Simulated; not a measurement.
armchair GaN nanoribbon (N = 4, H edges): electronic bands.

Computed with an electronic-structure code: DFT PBE, plane waves, PAW; relaxation at a fixed period. Run with stretch 1.02, cutoff 420 eV, 1×1×11 k-mesh, smearing width 0.05 eV. Values taken over the cell's volume include its vacuum. The program's warnings: stress SCF threshold loose.

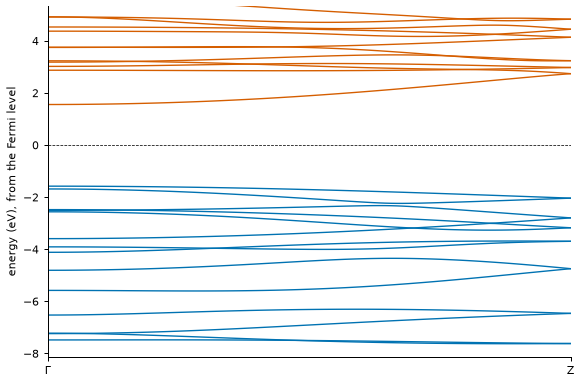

Electronic bands along the path; lines of filled and empty bands in two colours.

**Question.** Read off the main features.

The 76 valence electrons fill 38 bands exactly, which allows a gap. On this path the gap is direct, 3.13 eV, with the valence top at Γ and the conduction bottom at Γ.

Measured cost: 35 s on 8 threads of Intel Xeon at 2.50GHz (Skylake/Cascade Lake), shared host (relaxation of atoms and bands, PBE, GaHN, 12 atoms, k-mesh 1×1×11, cutoff 420 eV).

[Hosts, paths, dates, database ids (printed as entryN), source tags and the programs' standing remarks are cut or masked in the printed files.]
